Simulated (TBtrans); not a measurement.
# Electron transmission: Mo chain with one bond drawn out by 1.4 Å

The transmission of a Mo chain with one bond drawn out by 1.4 Å, at zero bias (PBE in SIESTA and TBtrans, DZP basis). The grey steps count the channels that the perfect lead has open at each energy, the most that could pass. The atoms stand where they were built, without relaxation. Both spins are treated alike.

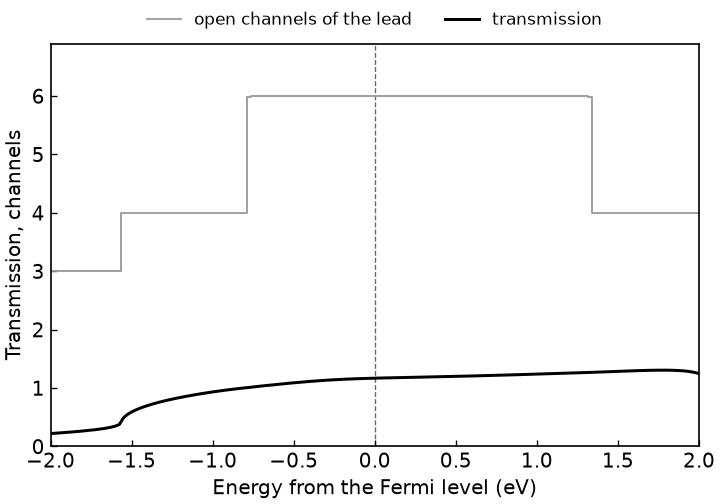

At the Fermi level the lead offers six channels for each spin, of which 1.17 get through. That makes a conductance of 1.17 G₀ (G₀ = 2e²/h). The leads are straight, evenly spaced chains, which a free chain of such atoms needn't be.

Unless a measurement is named, the values are calculated.

Cost of the run (TBtrans, transmission, PBE, Mo, 12 atoms, k-mesh 1×1×2, basis DZP, transverse mesh 1×1): 2.8 s of wall time on 4 MPI ranks of Arm Neoverse V1, shared host. The earlier runs whose files it reads are not counted.
